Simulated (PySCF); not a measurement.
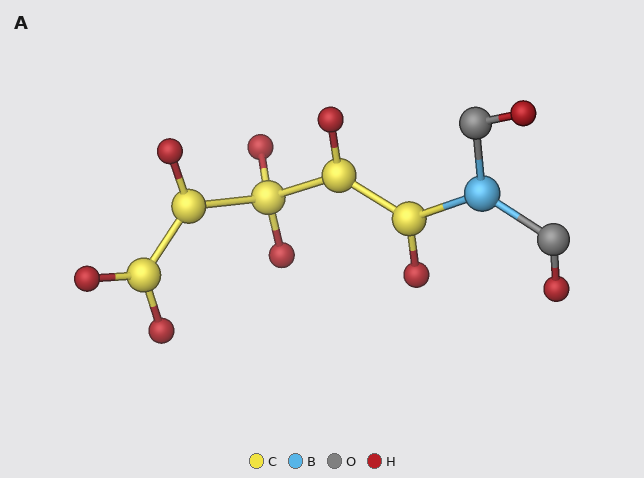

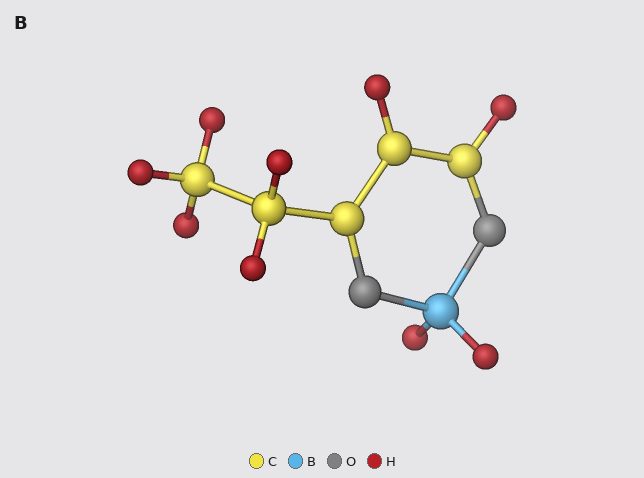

2 stationary structures of one formula. Geometries: GFN2-xTB. Electronic energies: PBE0/pcSseg-1 (PySCF 2.14.0), without zero-point energy. No frequency run is at hand to confirm each as a minimum. Each is one conformer, not always the lowest.

Question: How are they related?

Answer: They are constitutional isomers of C5H9BO2: A `C=CC/C=C/B(O)O`, B `CCC1=CC=[O+][BH2-]O1`.

Question: Which structure is the most stable?

Answer: A is lowest; B lies 111.9 kJ/mol above it.

The geometry is semi-empirical. Around B such bond lengths and angles can be off by a tenth of an ångström or more and by several degrees, and values that hang on the shape move with them.

Timing: of two timed runs behind this (PBE0/pcSseg-1 NMR shielding; inputs of 17 atoms), the shorter needed 91 s of wall time and the longer 1.7 min, on one thread of Intel Xeon at 2.5 GHz. The hosts were shared with other jobs.
